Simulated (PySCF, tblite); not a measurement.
# C4H4O2: tautomers, NMR shifts, part 4 of 4

tblite 0.8.0 and PySCF 2.14.0. Atoms count from 0. Earlier steps stand in the parts before.

### Step 29. NMR shifts (C4H4O2, O=C1C=C[C@H]1O): GIAO PBE0/pcSseg-1

What the job is given:

```
{"job": {"kind": "nmr", "xc": "PBE0", "basis": "pcSseg-1", "pop": false}, "charge": 0, "multiplicity": 1}
O      2.190016    -0.168456     0.512499
C      1.041196    -0.309935     0.212321
C     -0.081103    -1.207377     0.612845
C     -0.981494    -0.456740    -0.058666
C      0.033907     0.507489    -0.665227
O     -0.092940     1.869167    -0.456814
H     -0.150397    -2.117754     1.211786
H     -2.068595    -0.511344    -0.155159
H      0.185643     0.357572    -1.747656
H     -0.058709     2.042823     0.491200
```

Method: GIAO PBE0/pcSseg-1 NMR shielding, non-relativistic, gas phase.

What it wrote:

```text
coarse grid: 9000 points
cycle   1  E = -304.6140830817  dE =  1.128e+00  |g| = 9.282e-01  |ddm| = 2.981e+00
cycle   2  E = -304.0888428967  dE =  5.252e-01  |g| = 1.891e+00  |ddm| = 2.621e+00
cycle   3  E = -304.7672568074  dE = -6.784e-01  |g| = 2.328e-01  |ddm| = 2.035e+00
cycle   4  E = -304.7773369229  dE = -1.008e-02  |g| = 9.297e-02  |ddm| = 2.370e-01
cycle   5  E = -304.7787699521  dE = -1.433e-03  |g| = 2.661e-02  |ddm| = 9.078e-02
cycle   6  E = -304.7789219498  dE = -1.520e-04  |g| = 6.610e-03  |ddm| = 2.835e-02
cycle   7  E = -304.7789306969  dE = -8.747e-06  |g| = 2.890e-03  |ddm| = 7.301e-03
final grid: 88736 points
cycle   8  E = -304.8360415728  dE =  3.988e-06  |g| = 1.488e-02  |ddm| = 2.513e-02
cycle   9  E = -304.8359102857  dE =  1.313e-04  |g| = 3.032e-02  |ddm| = 3.208e-02
cycle  10  E = -304.8360826467  dE = -1.724e-04  |g| = 1.863e-03  |ddm| = 2.278e-02
cycle  11  E = -304.8360833379  dE = -6.912e-07  |g| = 3.410e-04  |ddm| = 1.692e-03
cycle  12  E = -304.8360833593  dE = -2.142e-08  |g| = 1.546e-04  |ddm| = 3.941e-04
cycle  13  E = -304.8360833651  dE = -5.848e-09  |g| = 3.427e-05  |ddm| = 1.529e-04
cycle  14  E = -304.8360833654  dE = -2.289e-10  |g| = 1.136e-05  |ddm| = 3.264e-05
converged SCF energy = -304.8360833654

GIAO shielding tensors (ppm)
atom      isotropic    diamagn.    paramagn.     s11        s22        s33       span
  0 O     -259.824     397.913    -657.737   -782.501   -317.178    320.207   1102.709
  1 C       -9.811     249.490    -259.301    -93.362    -12.359     76.288    169.650
  2 C       32.967     256.100    -223.133    -68.734     35.968    131.665    200.399
  3 C        1.570     256.048    -254.478   -140.604    -11.099    156.412    297.016
  4 C       94.576     246.104    -151.528     58.627    107.878    117.224     58.597
  5 O      266.060     387.100    -121.040    250.946    256.835    290.399     39.453
  6 H       24.740      30.728      -5.988     22.998     24.632     26.591      3.593
  7 H       22.479      30.306      -7.828     16.671     25.279     25.486      8.814
  8 H       26.121      28.372      -2.251     23.553     25.944     28.867      5.314
  9 H       30.650      31.753      -1.103     23.736     28.641     39.574     15.838
```

It took 7.2 s on 1 thread of Arm Neoverse V1, shared host.

The references, computed at this level on geometries of the same kind, shield at (ppm): ¹H TMS 31.27, ¹³C TMS 184.4, ¹⁷O H2O 334.6. Their shielding less the atom's gives the shift. The references are single molecules in the gas phase, so shifts against H2O, NH3, PH3, H3PO4 or CFCl3 are not on the usual liquid scales and can be off by tens of ppm.

```
atoms                                         environment  σ (ppm)  δ (ppm)  δ scaled to CDCl3
   C1                              ketone carbonyl carbon     -9.8    194.2              188.1
   C3                          β carbon of a C=C–C=O unit      1.6    182.8              177.0
   C2                          α carbon of a C=C–C=O unit     33.0    151.4              146.5
   C4                 sp3 CH bonded to O, α to a carbonyl     94.6     89.8               86.7
   H7            hydrogen on a β carbon of a C=C–C=O unit    22.48     8.79               8.54
   H6           hydrogen on an α carbon of a C=C–C=O unit    24.74     6.53               6.40
   H8  hydrogen on an sp3 CH bonded to O, α to a carbonyl    26.12     5.15               5.09
   H9                       hydrogen on an alcohol oxygen    30.65     0.62                  –
   O0                                       ketone oxygen   -259.8    594.4                  –
   O5                                      alcohol oxygen    266.1     68.5                  –
```

The scaled column applies a straight-line fit of computed shieldings to shifts measured in CDCl3 (root-mean-square error 0.21 ppm for H, 2.0 ppm for C).

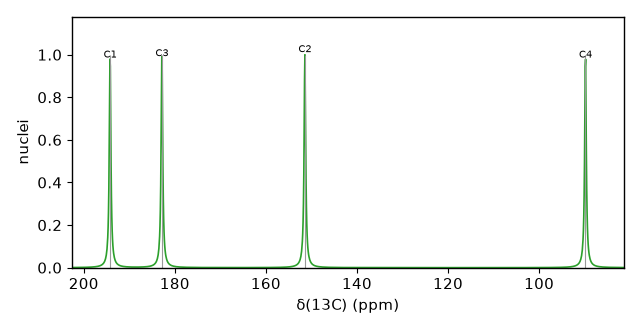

¹³C lines at the computed shifts, without couplings. Lines are broadened to a width of 0.42 ppm (Lorentzian).

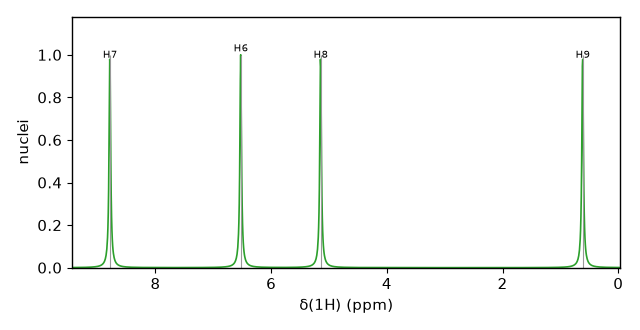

¹H lines at the computed shifts, without couplings. Lines are broadened to a width of 0.03 ppm (Lorentzian).

Ring of atoms C1, C2, C3, C4: NICS(0) 4.5, NICS(1) -3.9, NICS(1)zz -2.1 ppm (means of both faces).

### Step 30. Spectra of the species

What the job is given:

```
{"job": {"kind": "ta", "tautomers": ["OC1=C(O)C=C1", "O=C1CC=C1O", "O=C1C=CC1O", "OC1=CC=C1O"], "geom": {"xc": "PBE0", "basis": "def2-SVP", "d3": "d3bj", "grid": 1}, "hess": 1, "level": {"xc": "wB97X", "basis": "def2-TZVP", "d3": "d3bj", "solvents": ["1,4-dioxane", "toluene", "ethanol"]}, "spectra": true}, "charge": 0, "multiplicity": 1}
O      2.286287     0.513389     0.527000
C      1.161965     0.211381     0.282116
C     -0.007530     0.867708    -0.471683
C     -0.916331    -0.329895    -0.135237
C      0.242124    -1.019713     0.606162
O      0.383875    -2.052226     1.179726
H     -0.302389     1.836972    -0.042822
H      0.211715     1.016533    -1.539748
H     -1.287136    -0.913937    -0.990712
H     -1.767629    -0.112590     0.527393
```

What it wrote:

```text
nmr O=C1CCC1=O +0: GIAO PBE0/pcSseg-1 NMR shielding, non-relativistic, gas phase
nmr O=C1CC=C1O +0: GIAO PBE0/pcSseg-1 NMR shielding, non-relativistic, gas phase
nmr O=C1C=C[C@H]1O +0: GIAO PBE0/pcSseg-1 NMR shielding, non-relativistic, gas phase
```

Run time: 22 s. Hardware: 1 thread of Arm Neoverse V1, shared host.

This step only lists the spectra that were run on the species above.

### Step 31. Summary of results

This closing draws on all 4 parts.

| quantity | value |
| --- | --- |
| strongest single infrared mode (GFN2-xTB) | 1855 cm⁻¹, 390 km/mol |
| zero-point energy (GFN2-xTB) | 44.3 kcal/mol |
| point group | C2 |
| rotational constants (main isotopes) | 5.37, 4.09, 2.39 GHz |
| ΔH above the first form, form 0 (wB97X-D3(BJ)/def2-TZVP) | 0.0 kJ/mol |
| ΔH above the first form, form 1 (wB97X-D3(BJ)/def2-TZVP) | 48.2 kJ/mol |
| ΔH above the first form, form 2 (wB97X-D3(BJ)/def2-TZVP) | 69.6 kJ/mol |
| ¹³C shifts against TMS (PBE0/pcSseg-1, means over atoms taken as alike) | 213.1, 43.4 ppm |
| ¹H shifts against TMS (PBE0/pcSseg-1, means over atoms taken as alike) | 2.83 ppm |
| ¹⁷O shifts against H2O (PBE0/pcSseg-1, means over atoms taken as alike) | 755.8 ppm |

All 24 modes are real, so the xTB geometry is a minimum. The strongest single mode, at 1855 cm⁻¹, is carried by C1, C4, O0, O5. Unscaled tight-binding wavenumbers are off by several per cent, some by more. Its intensities can rank the bands wrongly. Relaxing lowered the energy by 0.027 eV in 5 steps; the close pair that moved most is C1–C4, from 1.541 to 1.571 Å (PBE0/def2-SVP). At wB97X-D3(BJ)/def2-TZVP the ΔH above the first form runs from 0.0 kJ/mol (form 0) to 69.6 kJ/mol (form 2). C1, C4 (mean) (ketone carbonyl carbon) lies farthest downfield among carbon, at 213.1 ppm; the double bond to the heteroatom, with no lone-pair donor beside it, deshields it most. At PBE0/pcSseg-1: The widest tensor belongs to O0, O5: span 1541 ppm, with a paramagnetic part of -818 ppm.
